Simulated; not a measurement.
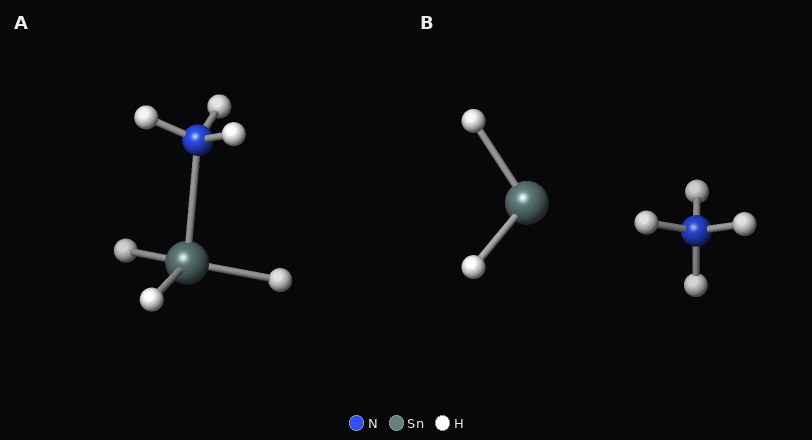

2 stationary structures of one formula. State: charge +1, singlet. Geometries: PBE0-D4/def2-TZVP. Electronic energies: RHF-CCSD(T) (frozen core)/def2-TZVPP, without zero-point energy. No frequency run is at hand to confirm each as a minimum. Each is one conformer, not always the lowest.

> Which is lowest in energy, and by how much?

A is lowest (C3v); B lies 1.072 eV above it.

Give E(B) − E(A) in eV at these levels too: PBE0-D4/def2-TZVPP; PBE-D4/def2-TZVPP; RHF-CCSD(T) (frozen core)/def2-TZVPP; ωB97M-V/def2-TZVPP; B3LYP-D4/def2-TZVPP; r2SCAN-D4/def2-TZVPP; PBE0-D4/def2-TZVP.

| level | E(B) − E(A) (eV) |
| --- | --- |
| PBE0-D4/def2-TZVPP | +0.932 |
| PBE-D4/def2-TZVPP | +0.840 |
| RHF-CCSD(T) (frozen core)/def2-TZVPP | +1.072 |
| ωB97M-V/def2-TZVPP | +1.014 |
| B3LYP-D4/def2-TZVPP | +0.853 |
| r2SCAN-D4/def2-TZVPP | +1.023 |
| PBE0-D4/def2-TZVP | +0.948 |

Timing: 14 timed runs behind this (inputs of 8 atoms) needed 9 s to 2.1 min of wall time each (median 15 s), on 2 threads of Intel Xeon at 2.5 GHz. The hosts were shared, so the times are rough. The program was a development build.
